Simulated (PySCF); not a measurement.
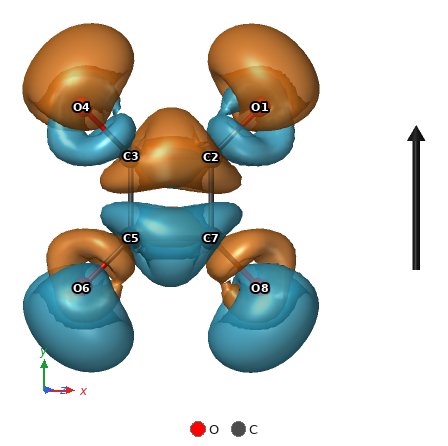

Figure 1: C$_{4}$O$_{4}$, charge −2, SMILES `O=C1C(=O)C([O-])=C1[O-]`. Change of the electron density in a uniform field of 0.15 V/Å along +y (arrow), surfaces at ±0.001 e/Å³ (light blue: gain, orange: loss).

PySCF calculation, B3LYP/def2-SVPD, gas phase; geometry: GFN2-xTB. This is a single-reference result, which may miss multireference character in this system. No frequency check shows the geometry to be a minimum. For an anion such functionals hold the outermost electrons too loosely, so the response is rough.

The field was applied in both directions; the picture shows the one opposite to the script's first.

What dipole is induced, and what polarisability does it imply?

The induced dipole is 0.82 D (along the field); α along this axis, from the fields in both directions, is 108 bohr³ (16.0 Å³).

Time and hardware: the PySCF run behind this (8 atoms in its input) took 65 s (wall time) on one thread of AMD EPYC 7R43 (Zen 3). The host was shared, so the time is rough.
